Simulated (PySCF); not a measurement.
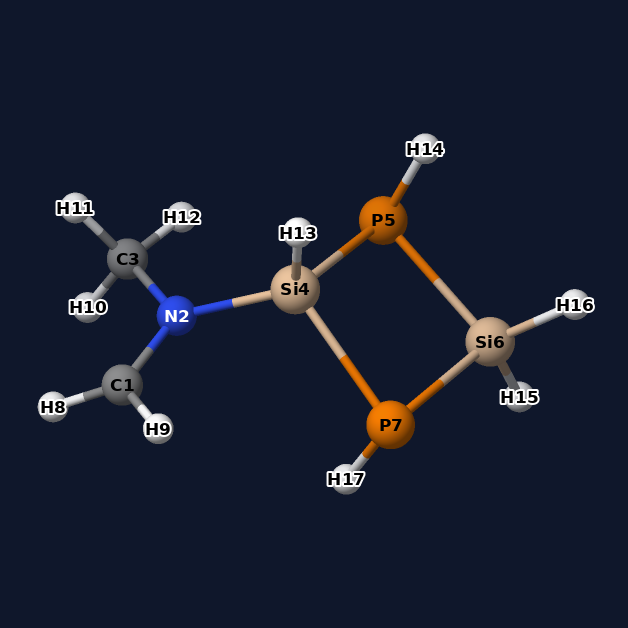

Charge 0, doublet. The geometry was computed by an optimisation with GFN2-xTB. No frequency run is at hand to confirm it as a minimum. Level of theory: UKS B3LYP, pcH-1 on C H N P Si, non-relativistic (PySCF 2.14.0).

Give the isotropic hyperfine couplings (Fermi-contact term alone) of C1, N2, C3, Si4, P5, Si6, P7, H8, H9, H10, H11, H12, H13, H14, H15, H16, H17.

```tsv
atom	isotope	a_iso (MHz)
C1	13C	82.6
N2	14N	3.7
C3	13C	−7.9
Si4	29Si	7.4
P5	31P	3.3
Si6	29Si	−4.4
P7	31P	0.0
H8	1H	−47.9
H9	1H	−49.3
H10	1H	20.0
H11	1H	23.4
H12	1H	−1.1
H13	1H	16.8
H14	1H	4.8
H15	1H	−0.3
H16	1H	−0.4
H17	1H	−0.6
```

The geometry is semi-empirical. Around P, Si such bond lengths and angles can be off by a tenth of an ångström or more and by several degrees, and values that hang on the shape move with them.

The PySCF run behind this (17 atoms in its input) needed 1.9 min on one thread of Intel Xeon at 2.6 GHz, with a peak memory of 1.1 GiB. The host was shared with other jobs, which can slow a run.
